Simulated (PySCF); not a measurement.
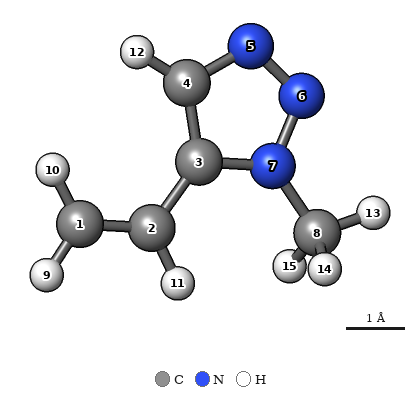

Fig. 1: The structure (ball-and-stick view, seen at a tilt; atoms are numbered from 1 in the order of the input). Bond lengths as drawn: C–C 1.33 to 1.44 Å, C–H 1.07 to 1.09 Å, C–N 1.34 to 1.43 Å and N–N 1.28 to 1.33 Å.

# Run report: C5H7N3, NMR shielding calculation

System: C5H7N3, SMILES C=Cc1cnnn1C.
Method: GIAO B97-2/IGLO-II NMR shielding, non-relativistic, gas phase (PySCF 2.14.0).

The geometry comes from this level: GFN2-xTB. Figures and captions count atoms from 1; the log counts them from 0 in places.

The program's output
```
coarse grid: 12960 points
cycle   1  E = -358.8646009564  dE =  1.483e+00  |g| = 4.933e-01  |ddm| = 3.281e+00
cycle   2  E = -358.7710009812  dE =  9.360e-02  |g| = 8.293e-01  |ddm| = 1.033e+00
cycle   3  E = -358.9150281566  dE = -1.440e-01  |g| = 1.471e-01  |ddm| = 6.868e-01
cycle   4  E = -358.9192654699  dE = -4.237e-03  |g| = 5.256e-02  |ddm| = 1.342e-01
cycle   5  E = -358.9198396863  dE = -5.742e-04  |g| = 1.566e-02  |ddm| = 4.595e-02
cycle   6  E = -358.9198856987  dE = -4.601e-05  |g| = 4.958e-03  |ddm| = 1.354e-02
cycle   7  E = -358.9198901739  dE = -4.475e-06  |g| = 1.817e-03  |ddm| = 4.339e-03
final grid: 126624 points
cycle   8  E = -358.8948511976  dE = -1.267e-04  |g| = 4.364e-03  |ddm| = 3.567e-02
cycle   9  E = -358.8948450238  dE =  6.174e-06  |g| = 6.562e-03  |ddm| = 7.886e-03
cycle  10  E = -358.8948545039  dE = -9.480e-06  |g| = 1.362e-03  |ddm| = 5.680e-03
cycle  11  E = -358.8948548885  dE = -3.846e-07  |g| = 4.852e-04  |ddm| = 1.353e-03
cycle  12  E = -358.8948549383  dE = -4.979e-08  |g| = 8.048e-05  |ddm| = 3.746e-04
cycle  13  E = -358.8948549392  dE = -9.713e-10  |g| = 4.694e-05  |ddm| = 8.318e-05
cycle  14  E = -358.8948549397  dE = -4.507e-10  |g| = 1.002e-05  |ddm| = 3.387e-05
```

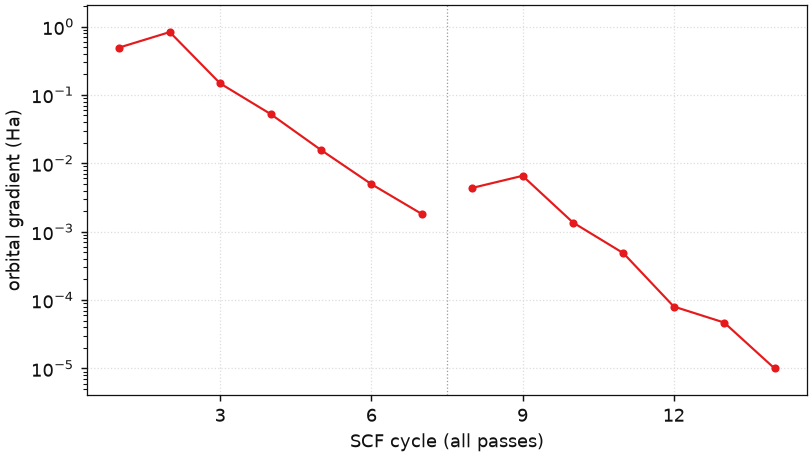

Fig. 2: Convergence of the self-consistent field: orbital gradient against the SCF cycle. The dotted line marks the change from a coarse to the final integration grid. The first 7 cycles use a coarse grid, the final grid takes over at cycle 8, and the field converges after 14 cycles in all.

```
converged SCF energy = -358.8948549397

GIAO shielding tensors (ppm)
atom      isotropic    diamagn.    paramagn.     s11        s22        s33       span
  0 C       70.144     252.667    -182.523    -34.181     75.520    169.092    203.273
  1 C       64.009     253.966    -189.958    -49.684     75.270    166.441    216.125
  2 C       50.098     255.909    -205.811    -10.548     26.693    134.148    144.696
  3 C       57.719     259.378    -201.659    -16.344     61.311    128.191    144.535
  4 N     -105.017     323.722    -428.739   -344.130   -166.184    195.264    539.394
  5 N     -123.572     319.810    -443.382   -346.474   -117.038     92.795    439.270
  6 N       20.870     323.999    -303.129   -132.346     74.425    120.532    252.878
  7 C      153.756     246.756     -92.999    135.370    139.645    186.254     50.884
  8 H       26.655      30.318      -3.663     24.313     25.556     30.095      5.782
  9 H       26.048      32.612      -6.564     23.925     24.017     30.201      6.275
 10 H       25.425      33.027      -7.602     22.436     23.436     30.402      7.966
 11 H       24.370      33.220      -8.850     21.789     23.752     27.568      5.779
 12 H       27.622      29.458      -1.836     23.152     27.326     32.387      9.235
 13 H       28.564      30.953      -2.390     24.514     27.130     34.047      9.534
 14 H       28.564      30.942      -2.378     24.522     27.114     34.056      9.534
```

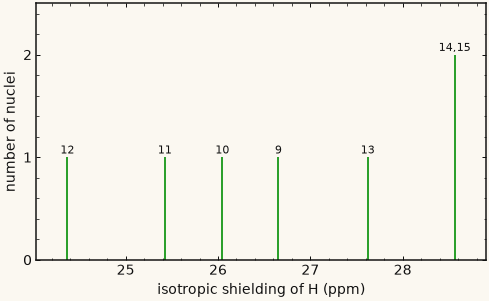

Fig. 3: Isotropic shieldings of the hydrogen nuclei in this fixed geometry, labelled by atom number; shielding grows to the right, so chemical shift grows to the left. The least shielded is H12 (24.4 ppm), the most shielded H15 (28.6 ppm).

The run was set up as follows.

Input file
```
{"job": {"kind": "nmr", "xc": "B97-2", "basis": "IGLO-II", "pop": false}, "charge": 0, "multiplicity": 1}
C     -2.261577    -1.077329    -0.127522
C     -0.942955    -0.924967    -0.073469
C     -0.283007     0.351930    -0.000504
C     -0.748320     1.661308     0.029793
N      0.305353     2.485392     0.101836
N      1.382844     1.791775     0.118840
N      1.069520     0.504906     0.058575
C      2.088913    -0.500298     0.061366
H     -2.712099    -2.052736    -0.181524
H     -2.930206    -0.234263    -0.119393
H     -0.295630    -1.792313    -0.082767
H     -1.749739     2.036458     0.004595
H      3.047114     0.012252     0.120474
H      1.976209    -1.161563     0.922607
H      2.049167    -1.092562    -0.854820
```

The first line tells a small driver script what to run in PySCF; the rest is the geometry in Å.

Launched with:
```bash
OMP_NUM_THREADS=1 python <driver script> task.json out
```

Summary

```tsv
quantity	value
outcome	converged
total energy	−358.894855 hartree
HOMO	−6.58 eV
LUMO	−1.28 eV
dipole moment	4.62 D
isotropic shielding, C	50.1 to 153.8 ppm
isotropic shielding, N	−123.6 to 20.9 ppm
isotropic shielding, H	24.4 to 28.6 ppm
hardware	1 CPU thread, shared host
wall time	36 s
peak memory	0.84 GiB
```

Remarks

Settings noted for this run: B97-2/IGLO-II.

Hardware: one thread of Intel Xeon Platinum 8375C. The machine was shared with other jobs.
